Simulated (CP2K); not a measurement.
# GeNH3Cl (SMILES [NH2][GeH][Cl]) at UPBE/TZV2P-MOLOPT-PBE-GTH (core potential)

What is the energy change on altering one bond length of GeNH3Cl at UPBE/TZV2P-MOLOPT-PBE-GTH (core potential)? 

Program for the calculation: CP2K 2026.2.

### 1 Starting point

The species is GeNH3Cl (6 atoms), meant as a doublet with charge 0. SMILES: `[NH2][GeH][Cl]`. The shape is that of a PBE0-D4/def2-TZVP optimisation. This is one conformer, not always the lowest.

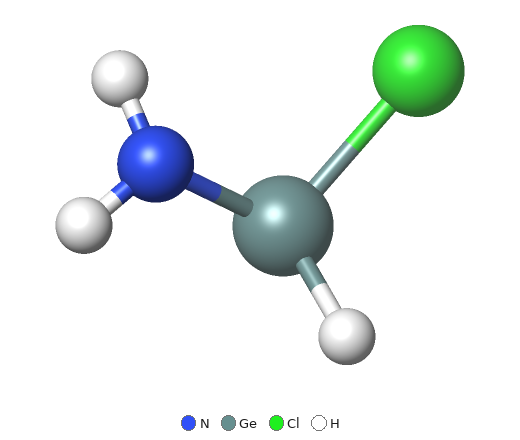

Viewed from a chosen angle; nitrogen blue, germanium teal, chlorine green, hydrogen white.

### 2 A single-point energy at UPBE/TZV2P-MOLOPT-PBE-GTH (core potential)

File run.inp:

```
&FORCE_EVAL
 METHOD QS
 &DFT
  BASIS_SET_FILE_NAME BASIS_MOLOPT_UZH
  POTENTIAL_FILE_NAME POTENTIAL_UZH
  MULTIPLICITY 2
  UKS T
  &QS
   METHOD GPW
   EPS_DEFAULT 1.0E-10
  &END QS
  &MGRID
   CUTOFF 400
   REL_CUTOFF 50
   NGRIDS 4
  &END MGRID
  &POISSON
   PERIODIC NONE
   POISSON_SOLVER MULTIPOLE
  &END POISSON
  &SCF
   SCF_GUESS ATOMIC
   EPS_SCF 1.0E-05
   MAX_SCF 40
   &OT
    MINIMIZER DIIS
    PRECONDITIONER FULL_ALL
   &END OT
   &OUTER_SCF
    EPS_SCF 1.0E-05
    MAX_SCF 2
   &END OUTER_SCF
  &END SCF
  &XC
   &XC_FUNCTIONAL PBE
   &END XC_FUNCTIONAL
  &END XC
  &PRINT
   &MOMENTS
    PERIODIC F
    REFERENCE COM
    MAX_MOMENT 1
   &END MOMENTS
   &MO_CUBES
    NLUMO 2
    NHOMO -1
    WRITE_CUBE F
   &END MO_CUBES
   &HIRSHFELD OFF
   &END HIRSHFELD
  &END PRINT
 &END DFT
 &SUBSYS
  &CELL
   ABC 9.2 10.1 9.7
   PERIODIC NONE
  &END CELL
  &COORD
   N     -0.446300     0.317900    -0.788300
   Ge     0.075400    -0.151000     0.908100
   Cl     1.243000    -1.956900     0.623300
   H     -0.984500     1.171200    -0.861400
   H     -0.888700    -0.414300    -1.327200
   H      1.043200     0.969100     1.399300
  &END COORD
  &TOPOLOGY
   &CENTER_COORDINATES
   &END CENTER_COORDINATES
  &END TOPOLOGY
  &KIND N
   BASIS_SET TZV2P-MOLOPT-PBE-GTH-q5
   POTENTIAL GTH-PBE-q5
  &END KIND
  &KIND Ge
   BASIS_SET TZV2P-MOLOPT-PBE-GTH-q4
   POTENTIAL GTH-PBE-q4
  &END KIND
  &KIND Cl
   BASIS_SET TZV2P-MOLOPT-PBE-GTH-q7
   POTENTIAL GTH-PBE-q7
  &END KIND
  &KIND H
   BASIS_SET TZV2P-MOLOPT-PBE-GTH-q1
   POTENTIAL GTH-PBE-q1
  &END KIND
 &END SUBSYS
&END FORCE_EVAL

&GLOBAL
 PROJECT_NAME run
 RUN_TYPE ENERGY
 PRINT_LEVEL MEDIUM
&END GLOBAL
```

Run with:

```sh
$ OMP_NUM_THREADS=1 cp2k.psmp run.inp > run.out
```

Log:

```text
CP2K| version string:                                       CP2K version 2026.2
[...]
 GLOBAL| Method name                                                        CP2K
[...]
 GLOBAL| Run type                                                         ENERGY
[...]
 DFT| Spin unrestricted (spin-polarized) Kohn-Sham calculation               UKS
 DFT| Multiplicity                                                             2
[...]
 DFT| Charge                                                                   0
[...]
 FUNCTIONAL| PBE:
 QS| Method:                                                                 GPW
[...]
 QS| Density cutoff [a.u.]:                                                200.0
[...]
 QS| Relative density cutoff [a.u.]:                                        25.0
[...]
                             - Atoms:                                          6
[...]
                             - Spherical basis functions:                    129
[...]
 Number of electrons:                                                         10
[...]
     1 OT DIIS     0.15E+00    4.4     0.06387498       -29.4843914381 -2.95E+01
[...]
    18 OT DIIS     0.15E+00    4.9     0.00000570       -30.6182369263 -8.73E-08
  *** SCF run converged in    18 steps ***
[...]
  Overlap energy of the core charge distribution:               0.00000071816797
  Self energy of the core charge distribution:                -71.11960641540200
  Core Hamiltonian energy:                                     18.48057158788856
  Hartree energy:                                              29.67369639624144
  Exchange-correlation energy:                                 -7.65289921317534
  Total energy:                                               -30.61823692627937
[...]
                     Mulliken Population Analysis
 #  Atom  Element  Kind  Atomic population (alpha,beta) Net charge  Spin moment
       1     N        1         2.744507     2.548520    -0.293026     0.195987
       2     Ge       2         1.956628     1.381600     0.661772     0.575027
       3     Cl       3         3.720874     3.635522    -0.356397     0.085352
       4     H        4         0.481106     0.480001     0.038893     0.001106
       5     H        4         0.473737     0.477111     0.049152    -0.003374
       6     H        4         0.623148     0.477246    -0.100394     0.145902
 # Total charge and spin       10.000000     9.000000     0.000000     1.000000
[...]
  Dipole moment [Debye]
    X= -0.2137467E+01 Y=  0.1789412E+01 Z= -0.5413166E+00  Total=      2.8396801
[...]
 WARNING : did not converge in ot_eigensolver
 number of iterations          299  exceeded maximum
 current gradient / target gradient   3.0793943927614505E-004  /    1.0000000000000001E-005
[...]
 WARNING : did not converge in ot_eigensolver
 number of iterations          299  exceeded maximum
 current gradient / target gradient   2.2321300183684986E-004  /    1.0000000000000001E-005
[...]
 HOMO - LUMO gap [eV] :    3.129208
 ENERGY| Total FORCE_EVAL ( QS ) energy [hartree]            -30.618236926279373
[...]
```

Run time: 99 s. Hardware: 1 thread of Intel Xeon Platinum 8259CL at 2.50GHz (Skylake/Cascade Lake), shared host; peak memory 1 GiB.

### 3 The distorted shape

File job.inp:

```
&GLOBAL
 PROJECT_NAME job
 RUN_TYPE ENERGY
 PRINT_LEVEL MEDIUM
&END GLOBAL

&FORCE_EVAL
 METHOD QUICKSTEP
 &DFT
  BASIS_SET_FILE_NAME BASIS_MOLOPT_UZH
  POTENTIAL_FILE_NAME POTENTIAL_UZH
  CHARGE 0
  MULTIPLICITY 2
  UNRESTRICTED_KOHN_SHAM T
  &QS
   METHOD GPW
   EPS_DEFAULT 1.0E-10
  &END QS
  &MGRID
   CUTOFF 400
   REL_CUTOFF 50
   NGRIDS 4
  &END MGRID
  &POISSON
   PERIODIC NONE
   POISSON_SOLVER MULTIPOLE
  &END POISSON
  &SCF
   SCF_GUESS ATOMIC
   EPS_SCF 1.0E-05
   MAX_SCF 40
   &OT ON
    MINIMIZER DIIS
    PRECONDITIONER FULL_ALL
   &END OT
   &OUTER_SCF
    EPS_SCF 1.0E-05
    MAX_SCF 2
   &END OUTER_SCF
  &END SCF
  &XC
   &XC_FUNCTIONAL PBE
   &END XC_FUNCTIONAL
  &END XC
  &PRINT
   &MOMENTS
    PERIODIC F
    REFERENCE COM
    MAX_MOMENT 1
   &END MOMENTS
   &MO_CUBES
    NLUMO 2
    NHOMO -1
    WRITE_CUBE F
   &END MO_CUBES
   &HIRSHFELD OFF
   &END HIRSHFELD
  &END PRINT
 &END DFT
 &SUBSYS
  &CELL
   ABC [angstrom] 9.3 10.1 9.9
   PERIODIC NONE
  &END CELL
  &COORD
   N     -0.313572     0.537573    -0.626620
   Ge     0.208128     0.068673     1.069780
   Cl     1.375728    -1.737227     0.784980
   H     -0.851772     1.390873    -0.699720
   H     -0.888700    -0.414300    -1.327200
   H      1.175928     1.188773     1.560980
  &END COORD
  &TOPOLOGY
   &CENTER_COORDINATES
   &END CENTER_COORDINATES
  &END TOPOLOGY
  &KIND N
   BASIS_SET TZV2P-MOLOPT-PBE-GTH-q5
   POTENTIAL GTH-PBE-q5
  &END KIND
  &KIND Ge
   BASIS_SET TZV2P-MOLOPT-PBE-GTH-q4
   POTENTIAL GTH-PBE-q4
  &END KIND
  &KIND Cl
   BASIS_SET TZV2P-MOLOPT-PBE-GTH-q7
   POTENTIAL GTH-PBE-q7
  &END KIND
  &KIND H
   BASIS_SET TZV2P-MOLOPT-PBE-GTH-q1
   POTENTIAL GTH-PBE-q1
  &END KIND
 &END SUBSYS
&END FORCE_EVAL
```

Run with:

```sh
$ OMP_NUM_THREADS=1 cp2k.psmp job.inp > job.out
```

Log (excerpt; [...] marks lines left out):

```text
CP2K| version string:                                       CP2K version 2026.2
[...]
 GLOBAL| Method name                                                        CP2K
[...]
 GLOBAL| Run type                                                         ENERGY
[...]
 DFT| Spin unrestricted (spin-polarized) Kohn-Sham calculation               UKS
 DFT| Multiplicity                                                             2
[...]
 DFT| Charge                                                                   0
[...]
 FUNCTIONAL| PBE:
 QS| Method:                                                                 GPW
[...]
 QS| Density cutoff [a.u.]:                                                200.0
[...]
 QS| Relative density cutoff [a.u.]:                                        25.0
[...]
                             - Atoms:                                          6
[...]
                             - Spherical basis functions:                    129
[...]
 Number of electrons:                                                         10
[...]
     1 OT DIIS     0.15E+00    4.4     0.05999159       -29.5722450267 -2.96E+01
[...]
    19 OT DIIS     0.15E+00    4.9     0.00000607       -30.5800264063 -5.00E-08
  *** SCF run converged in    19 steps ***
[...]
  Overlap energy of the core charge distribution:               0.00000061727196
  Self energy of the core charge distribution:                -71.11960641540200
  Core Hamiltonian energy:                                     18.20097114348510
  Hartree energy:                                              29.89327941853470
  Exchange-correlation energy:                                 -7.55467117021070
  Total energy:                                               -30.58002640632093
[...]
                     Mulliken Population Analysis
 #  Atom  Element  Kind  Atomic population (alpha,beta) Net charge  Spin moment
       1     N        1         2.838902     2.626691    -0.465593     0.212211
       2     Ge       2         1.946302     1.377726     0.675972     0.568577
       3     Cl       3         3.721342     3.637280    -0.358622     0.084062
       4     H        4         0.478622     0.477612     0.043766     0.001010
[...]
  Dipole moment [Debye]
    X= -0.2180972E+01 Y=  0.1705134E+01 Z= -0.6554483E+00  Total=      2.8449487
[...]
 HOMO - LUMO gap [eV] :    3.111440
 ENERGY| Total FORCE_EVAL ( QS ) energy [hartree]            -30.580026406320926
[...]
```

Wall time 1.7 min (1 thread of Intel Xeon Platinum 8259CL at 2.50GHz (Skylake/Cascade Lake), shared host); peak memory 1 GiB.

### 4 Summary of results

At UPBE/TZV2P-MOLOPT-PBE-GTH (core potential):

```
                                                         quantity         value
                                        first shape: total energy  -30.61824 Eh
                                       first shape: dipole moment        2.84 D
                  first shape: HOMO energy (highest over α and β)      -4.98 eV
                   first shape: LUMO energy (lowest over α and β)      -3.69 eV
                                                first shape: ⟨S²⟩         0.753
                                    distorted shape: total energy  -30.58003 Eh
                                   distorted shape: dipole moment        2.84 D
              distorted shape: HOMO energy (highest over α and β)      -4.93 eV
               distorted shape: LUMO energy (lowest over α and β)      -3.64 eV
                                            distorted shape: ⟨S²⟩         0.753
energy change with the N1–H5 bond stretched from 1.011 to 1.314 Å      1.040 eV
```

What this shows: With the N1–H5 bond stretched from 1.011 to 1.314 Å the energy rises by 1.04 eV (24 kcal/mol). The first shape isn't relaxed at this level, so the change isn't measured from a minimum.
